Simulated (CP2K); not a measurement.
**Two attempts at CH3BFN (SMILES C=NBF)**

Aim: a single-point energy of CH3BFN at GFN2-xTB.

The results are computed with CP2K 2026.2.

2 further runs of the same task are left out: 2 set aside as unsound or not needed.

## (1) Starting point

The species is CH3BFN (7 atoms), meant as a singlet with charge 0. As SMILES, `C=NBF`. The coordinates come from a GFN2-xTB relaxation. This is one conformer, not always the lowest.

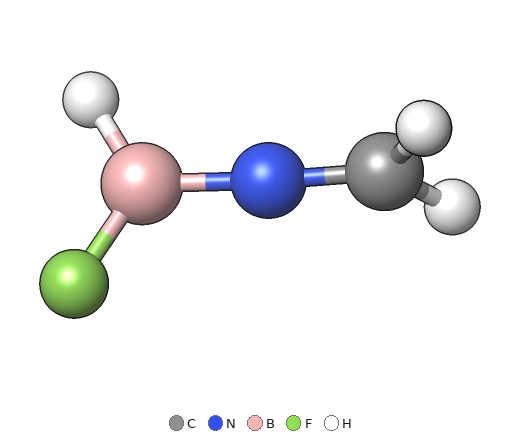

The structure, seen from a chosen angle (carbon grey, nitrogen blue, boron pink, fluorine green, hydrogen white).

## (2) Try one

The input, molecule.xyz:

```xyz
7

C     -0.834300     0.998700     0.070240
N     -0.041970     0.053820    -0.016830
B      0.822140    -0.985860    -0.032830
F      1.265480    -1.459630    -1.199990
H     -1.912580     0.842590     0.077400
H      1.239870    -1.479450     0.964070
H      1.189870    -1.479450     0.964070
```

The input, gas.inp:

```
&GLOBAL
  PROJECT gas
  RUN_TYPE ENERGY
  PRINT_LEVEL MEDIUM
&END GLOBAL

&FORCE_EVAL
  METHOD Quickstep
  &DFT
    &QS
      METHOD XTB
      EPS_DEFAULT 1.0E-10
      &XTB
        GFN_TYPE TBLITE
        &TBLITE
          METHOD GFN2
        &END TBLITE
        CHECK_ATOMIC_CHARGES F
      &END XTB
    &END QS
    &POISSON
      PERIODIC NONE
      POISSON_SOLVER ANALYTIC
    &END POISSON
    # self-consistent field
    &SCF
      SCF_GUESS ATOMIC
      EPS_SCF 1.0E-07
      MAX_SCF 87
      ADDED_MOS 4
      &DIAGONALIZATION
        ALGORITHM STANDARD
      &END DIAGONALIZATION
      &MIXING
        METHOD DIRECT_P_MIXING
        ALPHA 0.4
      &END MIXING
      &SMEAR ON
        METHOD FERMI_DIRAC
        ELECTRONIC_TEMPERATURE [K] 300
      &END SMEAR
    &END SCF
    # extra output
    &PRINT
      &MOMENTS
        PERIODIC F
        REFERENCE COM
        MAX_MOMENT 1
      &END MOMENTS
      &MO ON
        ENERGIES T
        OCCUPATION_NUMBERS T
        NDIGITS 6
        &EACH
          QS_SCF 0
        &END EACH
        ADD_LAST NUMERIC
      &END MO
      &HIRSHFELD OFF
      &END HIRSHFELD
    &END PRINT
  &END DFT
  # structure
  &SUBSYS
    # box in angstrom
    &CELL
      ABC 19.2 18.5 18.2
      PERIODIC NONE
    &END CELL
    &TOPOLOGY
      COORD_FILE_NAME molecule.xyz
      COORD_FILE_FORMAT XYZ
      &CENTER_COORDINATES
      &END CENTER_COORDINATES
    &END TOPOLOGY
  &END SUBSYS
&END FORCE_EVAL
```

Run with:

```console
$ OMP_NUM_THREADS=1 cp2k.psmp -i gas.inp > gas.out 2>&1
```

What it wrote:

```text
CP2K| version string:                                       CP2K version 2026.2
[...]
 GLOBAL| Method name                                                        CP2K
[...]
 GLOBAL| Run type                                                         ENERGY
[...]
                             - Atoms:                                          7
[...]
                             - Spherical basis functions:                     19
[...]
 *** WARNING in particle_methods.F:720 :: The distance between the atoms 6 ***
 *** and 7 is only 0.050 angstrom and thus smaller than the threshold of   ***
 *** 0.500 angstrom                                                        ***
[...]
 Number of electrons:                                                         22
[...]
  *** SCF run converged in    16 steps ***
[...]
  Fermi energy:                                                -0.24843733693888
[...]
 TB_DIPOLE| Moment [Debye]          1.25727028      -1.81331061       2.94552829
 TB_DIPOLE| Derivative [a.u.]       0.00000000       0.00000000       0.00000000
[...]
 ENERGY| Total FORCE_EVAL ( QS ) energy [hartree]             -1.990063268728425
[...]
```

It took 0.28 s on 1 thread of Arm Neoverse V1, shared host.

## (3) Reading the log

The run finished; that doesn't make the result usable.

What is wrong: two atoms lie on top of or far too near each other. As the program read them, the closest atoms are 0.05 Å apart, against 1.09 Å in the sound input.

## (4) The mended input

Changes to molecule.xyz since step 2:

```diff
@@ -7,3 +7,3 @@
 H     -1.912580     0.842590     0.077400
-H      1.239870    -1.479450     0.964070
+H     -0.488630     2.029820     0.137950
 H      1.189870    -1.479450     0.964070
```

Changes to gas.inp since step 2:

```diff
@@ -9,2 +9,3 @@
   &DFT
+    ! Quickstep
     &QS
@@ -24,3 +25,3 @@
     &END POISSON
-    # self-consistent field
+    ! self-consistent field
     &SCF
@@ -28,3 +29,3 @@
       EPS_SCF 1.0E-07
-      MAX_SCF 87
+      MAX_SCF 150
       ADDED_MOS 4
@@ -42,3 +43,3 @@
     &END SCF
-    # extra output
+    ! extra output
     &PRINT
@@ -62,7 +63,5 @@
   &END DFT
-  # structure
   &SUBSYS
-    # box in angstrom
     &CELL
-      ABC 19.2 18.5 18.2
+      ABC 19.2 19.5 18.2
       PERIODIC NONE
```

Run with:

```console
$ OMP_NUM_THREADS=1 cp2k.psmp -i gas.inp > gas.out 2>&1
```

What it wrote:

```text
CP2K| version string:                                       CP2K version 2026.2
[...]
 GLOBAL| Method name                                                        CP2K
[...]
 GLOBAL| Run type                                                         ENERGY
[...]
                             - Atoms:                                          7
[...]
                             - Spherical basis functions:                     19
[...]
 Number of electrons:                                                         22
[...]
  *** SCF run converged in    16 steps ***
[...]
  Fermi energy:                                                -0.30652424542193
[...]
 TB_DIPOLE| Moment [Debye]         -1.61461103       1.86630399       1.42160248
 TB_DIPOLE| Derivative [a.u.]       0.00000000       0.00000000       0.00000000
[...]
 ENERGY| Total FORCE_EVAL ( QS ) energy [hartree]            -12.596774354518518
[...]
```

Wall time 0.28 s (1 thread of Arm Neoverse V1, shared host).

## (5) Results

Level: GFN2-xTB.

| quantity | value |
| --- | --- |
| total energy | -12.59677 Eh |
| dipole moment (from atomic charges alone) | 2.85 D |
| HOMO energy | -10.90 eV |
| LUMO energy | -7.44 eV |
| HOMO–LUMO gap | 3.45 eV |

What this shows: The first attempt's energy was +288.623 eV off this one. The dipole comes from point charges on the atoms alone, without atomic dipoles, so it is partial.
